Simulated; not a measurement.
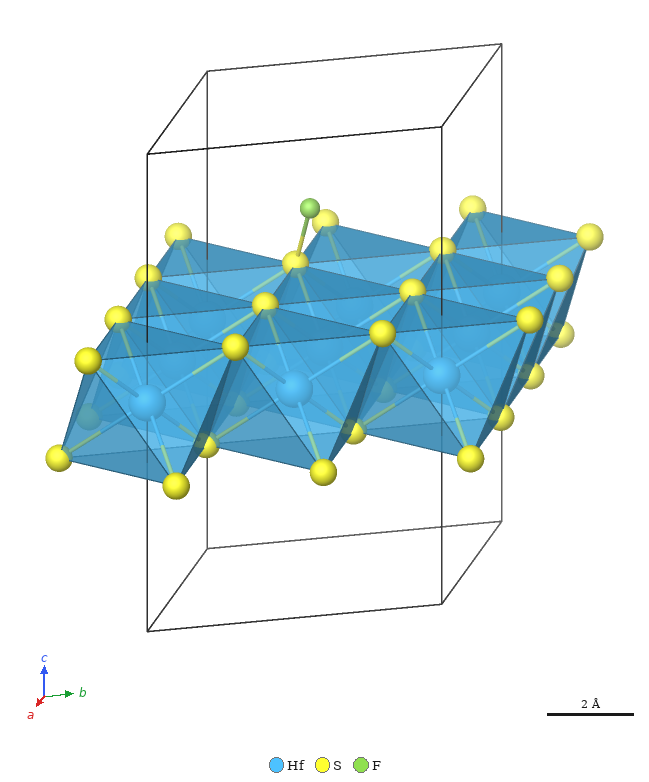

Fig. 1: The structure as given in the input (polyhedral view of the cell of the calculation, with the vacuum cut short, seen slightly off an axis; polyhedra are completed across the faces of the cell). An atom can appear more than once, as a periodic image.

## Run report: Hf4S8F, geometry relaxation (part 1 of 3)

Hf4S8F (slab, 13 atoms in the cell), computed with DFT PBE+D3(BJ), scalar-relativistic, plane waves, PAW, PAW set soft_1, spin-polarised.

The input holds or restrains some coordinates. Forces given for the steps count only the free coordinates.

## The input
```yaml
crystal:
  lattice:
    - [7.2368784589, 0.0, 0.0]
    - [-3.6184392294, 6.2673205895, 0.0]
    - [0.0, 0.0, 18.4110910089]
  atoms:
    - { symbol: Hf, position: [0.0, 0.0, 0.2963184258] }
    - { symbol: Hf, position: [0.0, 0.5, 0.2963184258] }
    - { symbol: Hf, position: [0.5, 0.0, 0.2963184258] }
    - { symbol: Hf, position: [0.5, 0.5, 0.2963184258] }
    - { symbol: S, position: [0.1666666667, 0.3333333333, 0.3753765057] }
    - { symbol: S, position: [0.1666666667, 0.8333333333, 0.3753765057] }
    - { symbol: S, position: [0.6666666667, 0.3333333333, 0.3753765057] }
    - { symbol: S, position: [0.6666666667, 0.8333333333, 0.3753765057] }
    - { symbol: S, position: [0.3333333333, 0.1666666667, 0.2172603458] }
    - { symbol: S, position: [0.3333333333, 0.6666666667, 0.2172603458] }
    - { symbol: S, position: [0.8333333333, 0.1666666667, 0.2172603458] }
    - { symbol: S, position: [0.8333333333, 0.6666666667, 0.2172603458] }
    - { symbol: F, position: [0.3333333333, 0.4166666667, 0.4639652284], spin: 1.0 }
basis:
  ecutwfc: 420
kpoints:
  mp_grid: { grid: [6, 6, 1] }
hamiltonian:
  xc: pbe
  pseudopotentials: { kind: paw, paw: { folder: soft_1 } }
  dispersion: d3bj
scf:
  occupations: { method: gaussian, width: 0.05 }
output:
  forces: true
  eigenvalues: true
  populations: true
  write_density: true
  write_potential: true
  elf: true
  volumetric_format: npy
magnetization:
  spin_polarized: true
relax:
  adjacent_minimum: "off"
  f_tol: 0.025
  max_steps: 16
  constraints:
    - { sites: [0, 1, 2, 3, 4, 5, 6, 7, 8, 9, 10, 11] }
    - { sites: [12], fix: xy }
efield:
  axis: 3
  dipole_correction: true
  ramp_width: 0.04
```

Run on 4 threads of AMD EPYC (Zen 5), 64 GiB of memory available, shared host.

Launch command:
```bash
dft run input.yaml --threads 4 --pin off --max-ram 12288MiB --backend cpu --events-out ev --progress --plain --runs-dir out
```

## The program's output
```
Engine: dft, x86_64-unknown-linux-gnu
Pseudopotentials: kind: paw
Pseudopotential: Hf, paw, valence charge 26, recommended cutoff 420 eV (normal), [file]
Pseudopotential: S, paw, valence charge 6, recommended cutoff 420 eV (normal), [file]
Pseudopotential: F, paw, valence charge 7, recommended cutoff 420 eV (normal), [file]
Functional definition: PBE
  parameter kappa = 0.804
  parameter beta = 0.06672455060314922
  exchange = pbe_x(kappa = kappa, mu = beta*pi^2/3)
  correlation = pbe_c(beta = beta)
Crystal: 13 atoms, lattice volume = 835.050 Å³
Basis set: ecut = 420 eV, 16249 PW (Γ), exchange–correlation on 100×100×250 points (8 copies of the dense FFT grid, shifted against one another)
Bands: 96, of which v1, the nominal top of the filled ones, is band 80 counted from 1 (79 counted from 0)
Symmetry: 2 space group operations
k-points: 13 of 36 (time reversal used)
Non-local potential: Hf, projectors of the file, l = 0: 3, l = 1: 2, l = 2: 2, l = 3: 3
Non-local potential: S, projectors of the file, l = 0: 2, l = 1: 2, l = 2: 1
Non-local potential: F, projectors of the file, l = 0: 2, l = 1: 2, l = 2: 1
PAW form: soft (Blöchl's): semilocal exchange-correlation on the pseudo side does not see the compensation charge
PAW one-centre angular grid: Hf, 590 points (default); XC on 64 Gauss nodes
PAW one-centre angular grid: S, 110 points (default); XC on 64 Gauss nodes
PAW one-centre angular grid: F, 110 points (default); XC on 64 Gauss nodes
Initial density: superposition of atomic densities (neutral atoms: chi_scale 0, normalization atom)
Starting moments: Σ|m| = 1 μB on 1 of 13 sites
Initial wavefunctions: pseudopotential atomic-orbital guess
Functional: x = pbe(κ = 0.804, μ = 0.2195149727645171), c = pbe(β = 0.06672455060314922)
SCF iter   1: F=—  HF=-70935.318098 eV  |F-HF|=—  |Δ(HF+E_count)|=         —  Δρ=2.09e-2 (↑1.52e-2 ↓2.09e-2)  dr2=1.27e1  dr2_m=4.88e-1  M=1.000 μB ∫|m|=1.052 μB  β_m=1.00  ethr=3.10e-3  p=-0.000 e·Å  D=-8.48e-7 V/Å  ΔV_dip=0.00 eV  dr2_dipole=2.09e-2  V_vac-E_F(+/−)=6.88/6.88 eV  ⟨swp⟩=8.2  Hψ=11392  notcnv=0  defer=14
Mixer restart at iter 1: flushing history
efield: sawtooth ramp at fractional position 0.8206 (placed from the atoms, in the widest stretch of the axis that holds none; the zero of the levels goes with the place), width 0.0400; the density the first Hamiltonian is built on has a dipole p = -0.000 e·Å; the dipole correction subtracts the counter field D = -8.48e-7 V/Å, which shifts the + side's vacuum level by +0.00 eV against the − side's; the planar-averaged density in the ramp window peaks in size at 3.1e-6 e/Å³
preconditioner: auto → Resta (q_TF=auto, 2.069 Å⁻¹)  ε∞=2.6  [insulator: Δε(μ)=0.428 eV  Ē_g=11.405 eV  σ=0.050 eV  W_gap=1.00  n_scr=138 (ndim 8)  ℏωp=14.4 eV  f_vac=0.646  D(μ)=0.00/eV (n_scr^D=0)  ε∞_Penn≈2.6  vacuum switching on, ρ_ref=9.4e-3 e/Å³]
spin=Collinear: Resta preconditioning applied to the charge; magnetization (m = ρ↑ − ρ↓) channel mixes plain (no charge-response kernel on spin).
SCF iter   2: F=—  HF=-70933.256745 eV  |F-HF|=—  |Δ(HF+E_count)|=    2.06e0  Δρ=9.45e-3 (↑9.30e-3 ↓9.45e-3)  dr2=3.26e0  dr2_m=5.86e-3  M=1.000 μB ∫|m|=1.086 μB  β_m=1.00  ethr=3.10e-3  p=-0.071 e·Å  D=-1.53e-2 V/Å  ΔV_dip=0.28 eV  dr2_dipole=8.73e-3  V_vac-E_F(+/−)=6.96/6.68 eV  ⟨swp⟩=3.0  Hψ=4397  notcnv=0  defer=272  κ⁻¹=1.0e0(r=1)
SCF iter   3: F=—  HF=-70932.797723 eV  |F-HF|=—  |Δ(HF+E_count)|=   4.59e-1  Δρ=4.59e-3 (↑4.59e-3 ↓4.36e-3)  dr2=5.09e-1  dr2_m=1.27e-3  M=1.000 μB ∫|m|=1.097 μB  β_m=0.30  ethr=2.05e-3  p=-0.149 e·Å  D=-3.22e-2 V/Å  ΔV_dip=0.59 eV  dr2_dipole=2.06e-3  V_vac-E_F(+/−)=6.93/6.34 eV  ⟨swp⟩=2.9  Hψ=4034  notcnv=0  defer=272
density mixer auto → msr1: gapped (density of states about μ 0.18 of a free-electron gas's, 138 screened modes)
SCF iter   4: F=—  HF=-70932.820842 eV  |F-HF|=—  |Δ(HF+E_count)|=   2.31e-2  Δρ=2.55e-3 (↑2.49e-3 ↓2.55e-3)  dr2=7.77e-2  dr2_m=1.69e-2  M=1.000 μB ∫|m|=1.081 μB  β_m=0.56  ethr=3.20e-4  p=-0.202 e·Å  D=-4.37e-2 V/Å  ΔV_dip=0.80 eV  dr2_dipole=4.99e-4  V_vac-E_F(+/−)=6.88/6.07 eV  ⟨swp⟩=2.2  Hψ=4429  notcnv=0  defer=272
SCF iter   5: F=—  HF=-70932.840694 eV  |F-HF|=—  |Δ(HF+E_count)|=         —  Δρ=4.35e-4 (↑4.35e-4 ↓4.05e-4)  dr2=8.19e-3  dr2_m=1.02e-4  M=1.000 μB ∫|m|=1.076 μB  β_m=0.56  ethr=4.89e-5  p=-0.242 e·Å  D=-5.24e-2 V/Å  ΔV_dip=0.97 eV  dr2_dipole=1.79e-4  V_vac-E_F(+/−)=6.95/5.99 eV  ⟨swp⟩=2.0  Hψ=3902  notcnv=0  defer=272
SCF iter   6: F=—  HF=-70932.841880 eV  |F-HF|=—  |Δ(HF+E_count)|=   1.19e-3  Δρ=1.76e-4 (↑1.64e-4 ↓1.76e-4)  dr2=1.42e-3  dr2_m=5.43e-5  M=1.000 μB ∫|m|=1.073 μB  β_m=0.58  ethr=5.15e-6  p=-0.238 e·Å  D=-5.16e-2 V/Å  ΔV_dip=0.95 eV  dr2_dipole=2.52e-5  V_vac-E_F(+/−)=6.92/5.97 eV  ⟨swp⟩=2.0  Hψ=4476  notcnv=0  defer=272
SCF iter   7: F=—  HF=-70932.843162 eV  |F-HF|=—  |Δ(HF+E_count)|=   1.28e-3  Δρ=7.40e-5 (↑7.40e-5 ↓6.54e-5)  dr2=2.48e-4  dr2_m=5.49e-6  M=1.000 μB ∫|m|=1.072 μB  β_m=0.71  ethr=8.91e-7  p=-0.242 e·Å  D=-5.24e-2 V/Å  ΔV_dip=0.96 eV  dr2_dipole=1.08e-5  V_vac-E_F(+/−)=6.90/5.94 eV  ⟨swp⟩=2.8  Hψ=4608  notcnv=0  defer=272
SCF iter   8: F=—  HF=-70932.843491 eV  |F-HF|=—  |Δ(HF+E_count)|=   3.29e-4  Δρ=5.82e-5 (↑3.79e-5 ↓5.82e-5)  dr2=9.40e-5  dr2_m=2.80e-6  M=1.000 μB ∫|m|=1.071 μB  β_m=0.67  ethr=1.56e-7  p=-0.238 e·Å  D=-5.17e-2 V/Å  ΔV_dip=0.95 eV  dr2_dipole=1.80e-5  V_vac-E_F(+/−)=6.88/5.93 eV  ⟨swp⟩=2.7  Hψ=4477  notcnv=0  defer=272
SCF iter   9: F=—  HF=-70932.843498 eV  |F-HF|=—  |Δ(HF+E_count)|=   6.99e-6  Δρ=1.29e-5 (↑1.29e-5 ↓1.04e-5)  dr2=2.96e-6  dr2_m=4.13e-7  M=1.000 μB ∫|m|=1.071 μB  β_m=0.76  ethr=5.91e-8  p=-0.240 e·Å  D=-5.21e-2 V/Å  ΔV_dip=0.96 eV  dr2_dipole=1.06e-7  V_vac-E_F(+/−)=6.89/5.93 eV  ⟨swp⟩=2.0  Hψ=4147  notcnv=0  defer=272
SCF iter  10: F=-70932.843498 eV  HF=-70932.843499 eV  |F-HF|=1.45e-6  |Δ(HF+E_count)|=   1.62e-6  Δρ=7.73e-6 (↑5.11e-6 ↓7.73e-6)  dr2=1.19e-6  dr2_m=5.50e-8  M=1.000 μB ∫|m|=1.071 μB  ethr=1.86e-9  p=-0.240 e·Å  D=-5.21e-2 V/Å  ΔV_dip=0.96 eV  dr2_dipole=3.94e-9  V_vac-E_F(+/−)=6.89/5.93 eV  ⟨swp⟩=22.4  Hψ=28470  notcnv=0
SCF 1 converged in 10 iterations: F = -70932.843498 eV  dr2 = 1.19e-6
  greatest PAW one-centre occupation: 0.999 electrons in one spin orbital (limit 2), on the Hf atom at site 2 (counted from 0), in its partial waves of l = 0
relax step   1: F+E_penalty+E_count = -70932.84349795 eV  Δ(F+E_penalty+E_count) = +0.000e0 eV  max|allowed force component| = 4.515e-1 eV/Å  Δτ_max = 0.0000 Å  (10 SCF iters, dr2 threshold 1.56e-5 eV, accepted)
Initial density: handed on by an earlier stage of this run
Starting moments: Σ|m| = 1 μB on 1 of 13 sites; this step starts from the density that it was given
Initial wavefunctions: those handed on with the density
iter 1 solved again at ethr=2.48e-6 eV; its pass at ethr=3.10e-3 eV (dr2=3.95e-3 eV) is discarded
SCF iter   1: F=—  HF=-70932.850775 eV  |F-HF|=—  |Δ(HF+E_count)|=         —  Δρ=1.34e-3 (↑4.56e-4 ↓1.34e-3)  dr2=3.87e-3  dr2_m=4.25e-3  M=1.000 μB ∫|m|=1.069 μB  β_m=1.00  ethr=2.48e-6  p=-0.240 e·Å  D=-5.21e-2 V/Å  ΔV_dip=0.96 eV  dr2_dipole=4.18e-4  V_vac-E_F(+/−)=6.85/5.89 eV  ⟨swp⟩=2.5  Hψ=7174  notcnv=0  defer=134
efield: sawtooth ramp at fractional position 0.8206 (handed on by an earlier solve), width 0.0400; the density the first Hamiltonian is built on has a dipole p = -0.240 e·Å; the dipole correction subtracts the counter field D = -5.21e-2 V/Å, which shifts the + side's vacuum level by +0.96 eV against the − side's; the planar-averaged density in the ramp window peaks in size at 3.2e-6 e/Å³
preconditioner: auto → Resta (q_TF=auto, 2.069 Å⁻¹)  ε∞=2.5  [insulator: Δε(μ)=0.331 eV  Ē_g=11.670 eV  σ=0.050 eV  W_gap=1.00  n_scr=138 (ndim 8)  ℏωp=14.5 eV  f_vac=0.658  D(μ)=0.00/eV (n_scr^D=0)  ε∞_Penn≈2.5  vacuum switching on, ρ_ref=9.9e-3 e/Å³]
spin=Collinear: Resta preconditioning applied to the charge; magnetization (m = ρ↑ − ρ↓) channel mixes plain (no charge-response kernel on spin).
SCF iter   2: F=—  HF=-70932.853132 eV  |F-HF|=—  |Δ(HF+E_count)|=   2.36e-3  Δρ=5.04e-4 (↑4.11e-4 ↓5.04e-4)  dr2=1.31e-3  dr2_m=3.87e-5  M=1.000 μB ∫|m|=1.069 μB  β_m=1.00  ethr=2.43e-6  p=-0.231 e·Å  D=-5.02e-2 V/Å  ΔV_dip=0.92 eV  dr2_dipole=2.34e-6  V_vac-E_F(+/−)=6.83/5.90 eV  ⟨swp⟩=2.0  Hψ=4135  notcnv=0  defer=133  κ⁻¹=1.0e0(r=1)
density mixer auto → broyden: gapped, where msr1 would fit the directions that read negative (density of states about μ 0.24 of a free-electron gas's, 138 screened modes)
SCF iter   3: F=—  HF=-70932.853077 eV  |F-HF|=—  |Δ(HF+E_count)|=   5.45e-5  Δρ=2.86e-4 (↑2.86e-4 ↓2.81e-4)  dr2=4.37e-4  dr2_m=2.05e-6  M=1.000 μB ∫|m|=1.069 μB  β_m=1.00  ethr=8.24e-7  p=-0.230 e·Å  D=-4.98e-2 V/Å  ΔV_dip=0.92 eV  dr2_dipole=5.88e-6  V_vac-E_F(+/−)=6.82/5.90 eV  ⟨swp⟩=2.0  Hψ=3754  notcnv=0  defer=130  κ⁻¹=5.0e-2(r=2)
SCF iter   4: F=—  HF=-70932.853175 eV  |F-HF|=—  |Δ(HF+E_count)|=   9.77e-5  Δρ=9.67e-5 (↑9.67e-5 ↓9.25e-5)  dr2=4.88e-5  dr2_m=6.62e-7  M=1.000 μB ∫|m|=1.069 μB  β_m=1.00  ethr=2.75e-7  p=-0.227 e·Å  D=-4.92e-2 V/Å  ΔV_dip=0.91 eV  dr2_dipole=3.70e-7  V_vac-E_F(+/−)=6.81/5.91 eV  ⟨swp⟩=2.0  Hψ=4121  notcnv=0  defer=130  κ⁻¹=1.1e-2(r=3)
SCF iter   5: F=—  HF=-70932.853230 eV  |F-HF|=—  |Δ(HF+E_count)|=   5.51e-5  Δρ=4.12e-5 (↑3.95e-5 ↓4.12e-5)  dr2=1.28e-5  dr2_m=7.75e-8  M=1.000 μB ∫|m|=1.069 μB  β_m=1.00  ethr=3.07e-8  p=-0.227 e·Å  D=-4.92e-2 V/Å  ΔV_dip=0.91 eV  dr2_dipole=1.00e-7  V_vac-E_F(+/−)=6.81/5.91 eV  ⟨swp⟩=2.0  Hψ=4145  notcnv=0  defer=131  κ⁻¹=7.3e-4(r=4)
SCF iter   6: F=—  HF=-70932.853249 eV  |F-HF|=—  |Δ(HF+E_count)|=   1.85e-5  Δρ=1.13e-5 (↑1.13e-5 ↓1.07e-5)  dr2=1.24e-6  dr2_m=1.38e-8  M=1.000 μB ∫|m|=1.069 μB  β_m=1.00  ethr=8.06e-9  p=-0.228 e·Å  D=-4.93e-2 V/Å  ΔV_dip=0.91 eV  dr2_dipole=1.40e-9  V_vac-E_F(+/−)=6.81/5.91 eV  ⟨swp⟩=2.5  Hψ=4498  notcnv=0  defer=132  κ⁻¹=6.5e-5(r=5)
SCF iter   7: F=-70932.853250 eV  HF=-70932.853250 eV  |F-HF|=6.04e-8  |Δ(HF+E_count)|=   1.13e-6  Δρ=3.98e-6 (↑3.58e-6 ↓3.98e-6)  dr2=3.68e-7  dr2_m=2.68e-9  M=1.000 μB ∫|m|=1.069 μB  ethr=7.83e-10  p=-0.228 e·Å  D=-4.93e-2 V/Å  ΔV_dip=0.91 eV  dr2_dipole=5.11e-10  V_vac-E_F(+/−)=6.81/5.91 eV  ⟨swp⟩=16.8  Hψ=23803  notcnv=0
SCF 2 converged in 7 iterations: F = -70932.853250 eV  dr2 = 3.68e-7
relax step   2: F+E_penalty+E_count = -70932.85324971 eV  Δ(F+E_penalty+E_count) = -9.752e-3 eV  max|allowed force component| = 3.668e-1 eV/Å  Δτ_max = 0.0238 Å  (7 SCF iters, dr2 threshold 1.27e-5 eV, accepted)
```

Timing: the PBE+D3(BJ) relaxation behind this (13 atoms in its input) took 85 s (wall time) on 4 threads of AMD EPYC 9R45 (Zen 5). The machine was shared, and the program was a development build.
